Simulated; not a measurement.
## Lattice dynamics of HfSi (model cell, started as wurtzite)

Aim: the vibrations of HfSi (model cell, started as wurtzite), their spectra, and whether the structure is stable.

Program: an electronic-structure code. Level of theory: DFT PBEsol, scalar-relativistic, plane waves, PAW. Results are calculated unless marked as measured.

The structure was built from a prototype and need not be the compound's stable phase.

## Step 1: The structure

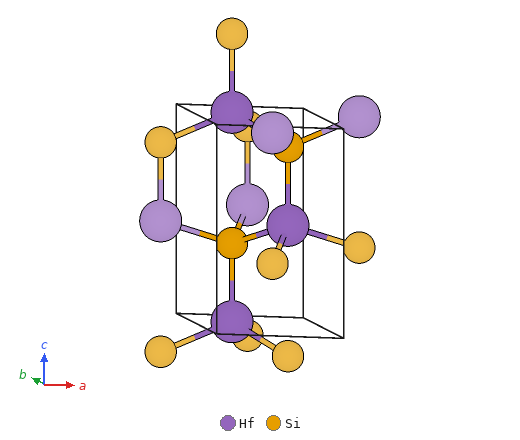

The cell as given, slightly off an axis (hafnium purple, silicon orange). Some periodic images of atoms are drawn too.

Coordinates:

```cif
data_structure
_symmetry_space_group_name_H-M 'P6_3mc'
_symmetry_Int_Tables_number 186
_cell_length_a 4.0831
_cell_length_b 4.0831
_cell_length_c 6.6678
_cell_angle_alpha 90.000
_cell_angle_beta 90.000
_cell_angle_gamma 120.000
_cell_volume 96.27
loop_
_atom_site_label
_atom_site_type_symbol
_atom_site_symmetry_multiplicity
_atom_site_Wyckoff_symbol
_atom_site_fract_x
_atom_site_fract_y
_atom_site_fract_z
_atom_site_occupancy
Hf1 Hf 2 b 0.33333 0.66667 0.00000 1
Si1 Si 2 b 0.33333 0.66667 0.37500 1
```

## Step 2: Rough relaxation

The start is far from rest, so a relaxation with loose tolerances brings it close first.

File input.yaml:

```yaml
crystal:
  lattice:
    - [4.08314, 0.0, 0.0]
    - [-2.04157, 3.5361, 0.0]
    - [0.0, 0.0, 6.66776]
  atoms:
    - { symbol: Hf, position: [0.333333, 0.666667, 0.0] }
    - { symbol: Hf, position: [0.666667, 0.333333, 0.5] }
    - { symbol: Si, position: [0.333333, 0.666667, 0.375] }
    - { symbol: Si, position: [0.666667, 0.333333, 0.875] }
kpoints:
  mp_grid: { grid: [6, 6, 4] }
hamiltonian:
  xc: pbesol
scf:
  occupations: { method: gaussian, width: 0.1 }
output:
  forces: true
  stress: true
  eigenvalues: true
relax:
  adjacent_minimum: "off"
  f_tol: 0.05
  max_steps: 80
  cell: { stress_tol: 0.5 }
```

Started as:

```bash
> dft run input.yaml --threads 4 --pin off --max-ram 7168MiB --backend cpu --events-out ev --progress --plain --runs-dir out
```

Numbers of over 12 decimals in the logs are rounded to 6 here.

What it wrote:

```text
[...]
cell:  # Å, volume = 92.8803 Å³
    - [4.540638, 0, 0.0]
    - [-2.270319, 3.932307, 0.0]
    - [0.0, 0.0, 5.201868]
  atoms:
    - { symbol: Hf, position: [0.333333, 0.666667, -0.062612] }
    - { symbol: Hf, position: [0.666667, 0.333333, 0.437388] }
    - { symbol: Si, position: [0.333333, 0.666667, 0.437612] }
    - { symbol: Si, position: [0.666667, 0.333333, 0.937612] }
[key lines of the parts left out:]
SCF converged after 5 iterations
Free energy (F): -32439.540643 eV
Fermi energy:    11.097828 eV
P = ⅓ Tr σ = 0.0951 GPa (0.951 kbar)
```

Run time: 21 s. Hardware: 4 threads of Arm Neoverse V1, shared host; peak memory 0.43 GiB; 80 s of CPU time.

Relaxation path:

| step | energy less that of the first step (eV) | largest force component (eV/Å) | pressure (GPa) | volume (Å³) |
| --- | --- | --- | --- | --- |
| 1 | 0.0000 | 0.3230 | 8.31 | 96.27 |
| 2 | -0.3830 | 0.3472 | -0.45 | 106.35 |
| 3 | -0.7622 | 0.5624 | -3.10 | 107.08 |
| 4 | -1.3260 | 0.6931 | -4.68 | 104.83 |
| 5 | -2.0360 | 0.7395 | -5.43 | 101.36 |
| 6 | -2.6557 | 0.5926 | -2.87 | 95.88 |
| 7 | -2.7940 | 0.0701 | 0.74 | 92.53 |
| 8 | -2.8101 | 0.0109 | 0.00 | 92.88 |
| 9* | -2.8180 | 0.0107 | 0.10 | 92.88 |

Relaxation steps marked * repeat the geometry before them on a plane-wave basis chosen anew for their cell, so energy and pressure can jump there.

The run keeps the 12 symmetry operations that it works with, so distortions that break them were not tested.

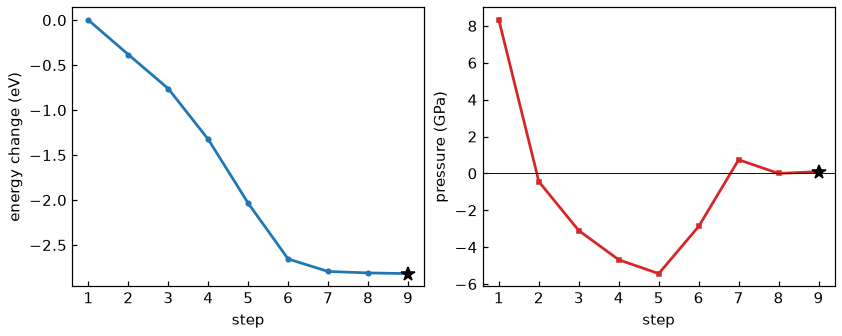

Energy and pressure along the relaxation. Stars mark steps on a basis chosen anew.

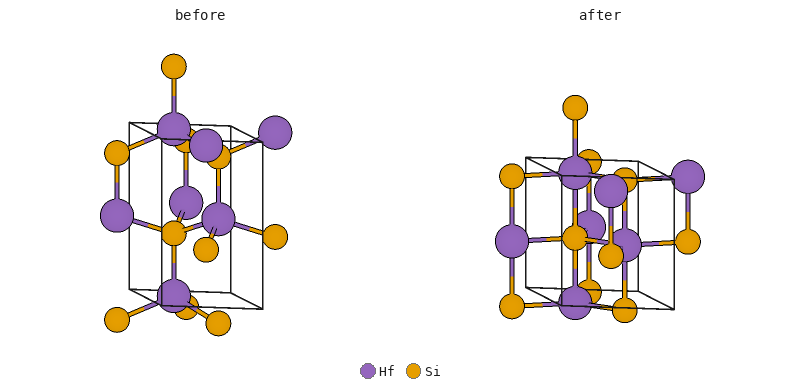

The structure before and after the relaxation, drawn at the same scale.

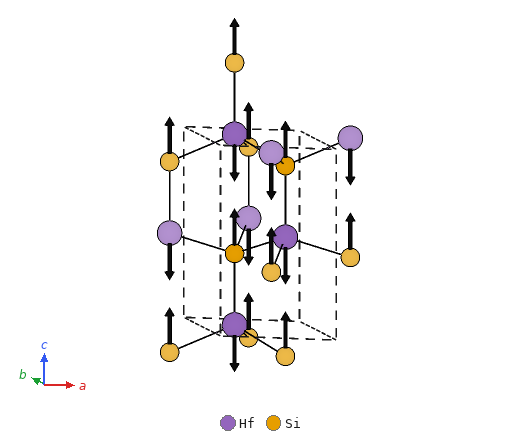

Displacements in the relaxation, exaggerated, measured against the changing cell; the longest in the cell stands for 0.33 Å. Some periodic images of atoms are drawn too.

| cell as run | before | after | change |
| --- | --- | --- | --- |
| a (Å) | 4.083 | 4.541 | +11.2 % |
| b (Å) | 4.083 | 4.541 | +11.2 % |
| c (Å) | 6.668 | 5.202 | -22.0 % |
| volume (Å³/atom) | 24.07 | 23.22 | -3.5 % |

The atoms that moved most (Å, as changes of fractional coordinates times the final cell):

| atom | dx | dy | dz | length |
| --- | --- | --- | --- | --- |
| Hf1 | 0.000 | 0.000 | -0.326 | 0.326 |
| Si3 | 0.000 | 0.000 | 0.326 | 0.326 |
| Si4 | 0.000 | 0.000 | 0.326 | 0.326 |
| Hf2 | 0.000 | 0.000 | -0.326 | 0.326 |

The relaxed structure:

```xyz
4
Lattice="4.5406 0.0000 0.0000 -2.2703 3.9323 0.0000 0.0000 0.0000 5.2019" Properties=species:S:1:pos:R:3 pbc="T T T"
Hf    0.0000    2.6215   -0.3257
Hf    2.2703    1.3108    2.2752
Si    0.0000    2.6215    2.2764
Si    2.2703    1.3108    4.8773
```

This step gave:

| Property | Result |
| --- | --- |
| pressure | 0.09507 GPa |
| volume per atom | 23.22 Å³ |
| gap on the k-mesh | 0 eV |

In this step the volume went from 24.07 to 23.22 Å³/atom.

## Step 3: Bringing the structure to rest

The cell and atoms are relaxed, since residual forces and stress would shift the frequencies.

File input.yaml:

```yaml
crystal:
  lattice:
    - [4.540637517, 0.0, 0.0]
    - [-2.2703187585, 3.9323074391, 0.0]
    - [0.0, 0.0, 5.2018679523]
  atoms:
    - { symbol: Hf, position: [0.3333333333, 0.6666666667, -0.0626124971] }
    - { symbol: Hf, position: [0.6666666667, 0.3333333333, 0.4373875029] }
    - { symbol: Si, position: [0.3333333333, 0.6666666667, 0.4376124971] }
    - { symbol: Si, position: [0.6666666667, 0.3333333333, 0.9376124971] }
kpoints:
  mp_grid: { grid: [9, 9, 8] }
hamiltonian:
  xc: pbesol
scf:
  occupations: { method: gaussian, width: 0.1 }
output:
  forces: true
  stress: true
  eigenvalues: true
  write_density: true
  write_potential: true
  elf: true
  volumetric_format: npy
relax:
  adjacent_minimum: "off"
  f_tol: 0.005
  max_steps: 80
  cell: { stress_tol: 0.05 }
```

What it wrote:

```text
[...]
Crystal: 4 atoms, lattice volume = 92.880 Å³
Basis set: ecut = 420 eV, 1823 PW (Γ), exchange–correlation on 64×64×72 points (8 copies of the dense FFT grid, shifted against one another)
Bands: 36, of which v1, the nominal top of the filled ones, is band 30 counted from 1 (29 counted from 0)
Symmetry: 12 space group operations
[...]
k-points: 60 of 648 (time reversal used)
[...]
SCF iter   1: F=—  HF=-32439.574864 eV  |F-HF|=—  |Δ(HF+E_count)|=         —  Δρ=4.67e-3  dr2=2.49e-2  ethr=1.77e-3  ⟨swp⟩=5.4  Hψ=7664  notcnv=0
[...]
SCF iter   7: F=-32439.567120 eV  HF=-32439.567120 eV  |F-HF|=3.17e-8  |Δ(HF+E_count)|=   2.94e-7  Δρ=5.68e-6  dr2=4.41e-8  ethr=1.67e-10  ⟨swp⟩=10.2  Hψ=14715  notcnv=0
SCF 1 converged in 7 iterations: F = -32439.567120 eV  dr2 = 4.41e-8
[...]
relax step   1: F+E_penalty+E_count = -32439.56711995 eV  Δ(F+E_penalty+E_count) = +0.000e0 eV  max|allowed force component| = 1.281e-2 eV/Å  Δτ_max = 0.0000 Å  P = +0.004 GPa  Ω = 92.880 Å³  (7 SCF iters, dr2 threshold 1.00e-7 eV, accepted)
Crystal: 4 atoms, lattice volume = 92.958 Å³
[...]
SCF iter   4: F=-32439.567370 eV  HF=-32439.567370 eV  |F-HF|=3.57e-7  |Δ(HF+E_count)|=   5.11e-7  Δρ=1.41e-5  dr2=1.92e-7  ethr=6.67e-10  ⟨swp⟩=9.4  Hψ=18379  notcnv=0
SCF 2 converged in 4 iterations: F = -32439.567370 eV  dr2 = 1.92e-7
relax step   2: F+E_penalty+E_count = -32439.56737013 eV  Δ(F+E_penalty+E_count) = -2.502e-4 eV  max|allowed force component| = 4.543e-3 eV/Å  Δτ_max = 0.0008 Å  P = +0.003 GPa  Ω = 92.958 Å³  energy of the carried Pulay correction = -1.586e-5 eV  (4 SCF iters, dr2 threshold 4.00e-7 eV, accepted)
Crystal: 4 atoms, lattice volume = 92.937 Å³
[...]
SCF iter   4: F=-32439.567452 eV  HF=-32439.567452 eV  |F-HF|=7.08e-9  |Δ(HF+E_count)|=   6.85e-7  Δρ=5.41e-6  dr2=2.14e-8  ethr=2.01e-10  ⟨swp⟩=8.2  Hψ=16867  notcnv=0
SCF 3 converged in 4 iterations: F = -32439.567452 eV  dr2 = 2.14e-8
[...]
relax step   3: F+E_penalty+E_count = -32439.56745182 eV  Δ(F+E_penalty+E_count) = -8.169e-5 eV  max|allowed force component| = 2.435e-4 eV/Å  Δτ_max = 0.0002 Å  P = -0.001 GPa  Ω = 92.937 Å³  energy of the carried Pulay correction = -1.157e-5 eV  (4 SCF iters, dr2 threshold 1.20e-7 eV, accepted)
[...]
SCF iter   5: F=-32439.567461 eV  HF=-32439.567461 eV  |F-HF|=7.28e-12  |Δ(HF+E_count)|=  3.64e-12  Δρ=1.06e-7  dr2=1.07e-11  ethr=1.00e-12  ⟨swp⟩=6.3  Hψ=10274  notcnv=0
SCF 4 converged in 5 iterations: F = -32439.567461 eV  dr2 = 1.07e-11
relax step   4: F+E_penalty+E_count = -32439.56746144 eV  Δ(F+E_penalty+E_count) = -9.623e-6 eV  max|allowed force component| = 2.304e-4 eV/Å  Δτ_max = 0.0000 Å  P = -0.001 GPa  Ω = 92.937 Å³  stress off target by 2.36e-3 GPa  SCF on the basis re-selected at this cell (its energy is not comparable with the rows above)  (5 SCF iters)
[...]
SCF converged after 5 iterations
Free energy (F): -32439.567461 eV
[...]
Internal energy: -32439.566307 eV  (E = F + TS)
E sigma→0 (E₀):  -32439.566884 eV
Entropy (-TS):   -0.001155 eV (-0.289 meV/atom)
Fermi energy:    11.234995 eV
[...]
--- Forces (eV/Å), atoms counted from 1 ---
  atom   1  Hf     0.00000000    -0.00000000     0.00023040
  atom   2  Hf    -0.00000000     0.00000000     0.00023040
  atom   3  Si     0.00000000    -0.00000000    -0.00023035
  atom   4  Si    -0.00000000     0.00000000    -0.00023035
  max |Σ_I F_I| component: 9.73e-8 eV/Å
--- Stress (GPa, compression-positive) ---
       -0.002355       0.000000       0.000000
        0.000000      -0.002355      -0.000000
        0.000000      -0.000000       0.000586
  P = ⅓ Tr σ = -0.0014 GPa (-0.014 kbar)
--- Band table (eV; the first three rows and the last of 60) ---
  k-point 0: bands = [... 26 lower, 9.5085, 9.8146, 9.8146, 11.5740, 11.5740, 12.5062, 14.0800, 14.2710, ... 2 higher]
  k-point 1: bands = [... 26 lower, 9.4617, 9.6890, 9.6890, 11.8357, 11.8357, 12.0430, 14.1728, 14.5059, ... 2 higher]
  k-point 2: bands = [... 26 lower, 9.3546, 9.4624, 9.4624, 11.0087, 12.4588, 12.4588, 14.2863, 14.7710, ... 2 higher]
  k-point 59: bands = [... 26 lower, 9.2440, 9.2440, 10.3625, 10.3625, 12.0549, 12.0549, 14.4322, 14.4322, ... 2 higher]
--- Relaxed structure (3 steps of the walk, 3 accepted, 1 SCFs on fresh bases) ---
[...]
cell:  # Å, volume = 92.9370 Å³
    - [4.545347, 0, 0]
    - [-2.272673, 3.936386, 0]
    - [0, 0, 5.194262]
  atoms:
    - { symbol: Hf, position: [0.333333, 0.666667, -0.062502] }
    - { symbol: Hf, position: [0.666667, 0.333333, 0.437498] }
    - { symbol: Si, position: [0.333333, 0.666667, 0.437502] }
    - { symbol: Si, position: [0.666667, 0.333333, 0.937502] }
```

Elapsed: 24 s, on 4 threads; peak memory 0.49 GiB; 93 s of CPU time.

Step by step:

| step | energy less that of the first step (eV) | largest force component (eV/Å) | pressure (GPa) | volume (Å³) |
| --- | --- | --- | --- | --- |
| 1 | 0.0000 | 0.0128 | 0.00 | 92.88 |
| 2 | -0.0003 | 0.0045 | 0.00 | 92.96 |
| 3 | -0.0003 | 0.0002 | 0.00 | 92.94 |
| 4* | -0.0003 | 0.0002 | 0.00 | 92.94 |

Relaxation steps marked * repeat the geometry before them on a plane-wave basis chosen anew for their cell, so energy and pressure can jump there.

The run keeps the 12 symmetry operations that it works with, so distortions that break them were not tested.

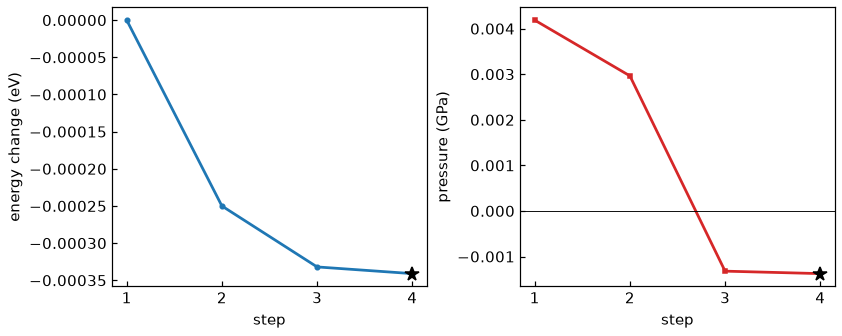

Energy and pressure along the relaxation. Stars mark steps on a basis chosen anew.

| cell as run | before | after | change |
| --- | --- | --- | --- |
| a (Å) | 4.541 | 4.545 | +0.1 % |
| b (Å) | 4.541 | 4.545 | +0.1 % |
| c (Å) | 5.202 | 5.194 | -0.1 % |
| volume (Å³/atom) | 23.22 | 23.23 | +0.1 % |

The relaxed structure:

```xyz
4
Lattice="4.5453 0.0000 0.0000 -2.2727 3.9364 0.0000 0.0000 0.0000 5.1943" Properties=species:S:1:pos:R:3 pbc="T T T"
Hf    0.0000    2.6243   -0.3247
Hf    2.2727    1.3121    2.2725
Si    0.0000    2.6243    2.2725
Si    2.2727    1.3121    4.8696
```

Numbers from this step:

```
pressure        : -0.001375 GPa
volume per atom : 23.23 Å³
```

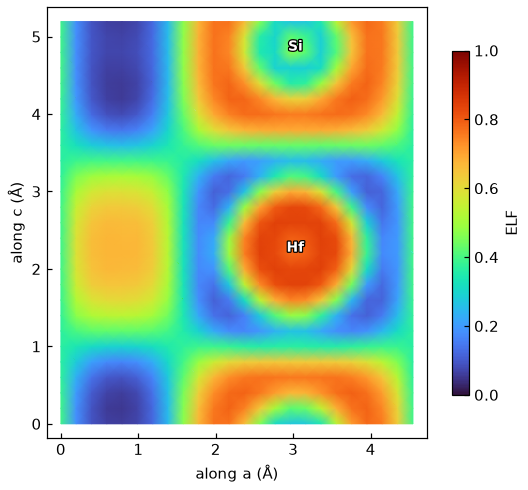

ELF in the ac plane at fractional y = 0.333, with atoms of Hf and Si within 0.2 Å of it. It is the smooth field of the valence electrons, not physical close to the nuclei.

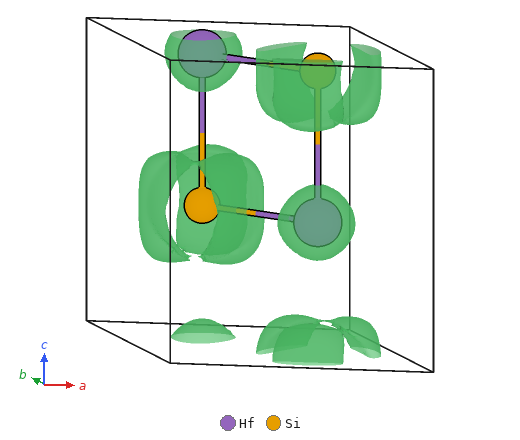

Surface of ELF = 0.77.

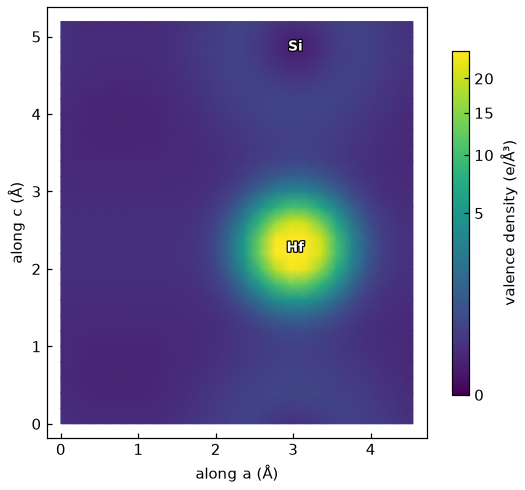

Valence density in the ac plane at fractional y = 0.333, with atoms of Hf and Si within 0.2 Å of it. It is the smooth field of the valence electrons, not physical close to the nuclei. The colour scale is stretched toward low values.

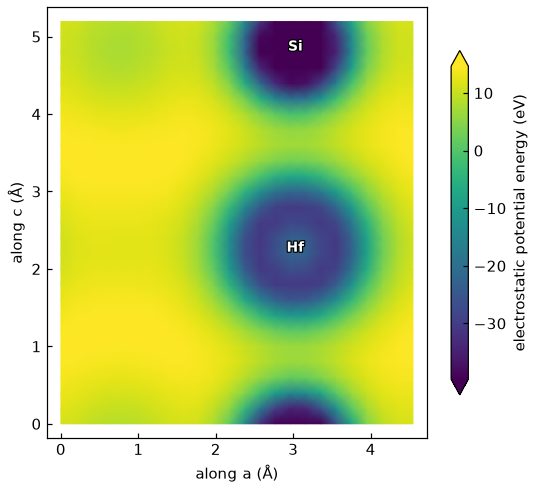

Electrostatic potential energy in the ac plane at fractional y = 0.333, with atoms of Hf and Si within 0.2 Å of it. With pseudopotentials it is smooth inside the atoms' cores, unlike the true potential.

In this step the volume went from 23.22 to 23.23 Å³/atom.

## Step 4: Relaxing to small forces for the phonons

Phonons need a cell at rest on their own settings, so the relaxation is repeated with tight tolerances on forces and stress on the k mesh and occupations of the first response run.

File input.yaml:

```yaml
crystal:
  lattice:
    - [4.5453468299, 0.0, 0.0]
    - [-2.2726734149, 3.9363858237, 0.0]
    - [0.0, 0.0, 5.1942624612]
  atoms:
    - { symbol: Hf, position: [0.3333333333, 0.6666666667, -0.0625019912] }
    - { symbol: Hf, position: [0.6666666667, 0.3333333333, 0.4374980088] }
    - { symbol: Si, position: [0.3333333333, 0.6666666667, 0.4375019912] }
    - { symbol: Si, position: [0.6666666667, 0.3333333333, 0.9375019912] }
kpoints:
  mp_grid: { grid: [10, 10, 8] }
hamiltonian:
  xc: pbesol
scf:
  occupations: { method: methfessel_paxton, width: 0.15 }
output:
  forces: true
  stress: true
  eigenvalues: true
relax:
  adjacent_minimum: "off"
  f_tol: 0.001
  max_steps: 60
  cell: { stress_tol: 0.01 }
```

What it wrote:

```text
[...]
Crystal: 4 atoms, lattice volume = 92.937 Å³
Basis set: ecut = 420 eV, 1823 PW (Γ), exchange–correlation on 64×64×72 points (8 copies of the dense FFT grid, shifted against one another)
Bands: 36, of which v1, the nominal top of the filled ones, is band 30 counted from 1 (29 counted from 0)
Symmetry: 24 space group operations
[...]
--- Relaxed structure (1 steps of the walk, 1 accepted, 1 SCFs on fresh bases) ---
[...]
cell:  # Å, volume = 92.9370 Å³
    - [4.545347, -2.8867482026824143e-11, 0.0]
    - [-2.272673, 3.936386, 0.0]
    - [0.0, 0.0, 5.1942624612]
  atoms:
    - { symbol: Hf, position: [0.333333, 0.666667, -0.062500] }
    - { symbol: Hf, position: [0.666667, 0.333333, 0.437500] }
    - { symbol: Si, position: [0.333333, 0.666667, 0.437500] }
    - { symbol: Si, position: [0.666667, 0.333333, 0.937500] }
[key lines of the parts left out:]
SCF converged after 7 iterations
Free energy (F): -32439.563709 eV
Fermi energy:    11.214699 eV
P = ⅓ Tr σ = -0.0004 GPa (-0.004 kbar)
```

Elapsed: 8.6 s, on 4 threads; peak memory 0.53 GiB.

Little changed from the start: no atom moved by 0.005 Å and no cell edge by 0.1 %.

Numbers from this step:

```yaml
pressure: -3.57e-4 GPa
```

The forces vanish by symmetry and the pressure is 0.000 GPa, within the tolerances set. The cell now holds 23.23 Å³/atom. Within 0.01 Å the structure now has space group P6_3/mmc, not the P6_3mc of the start.

(Part 1 of 3 ends here.)

[Logs are printed without paths, hosts, clocks, repeated set-up lines and the standing remarks that a program may print on its own settings, such as how far it seeks lower states.]

[Hosts, paths, dates, database ids (printed as entryN), source tags and the programs' standing remarks are cut or masked in the printed files.]
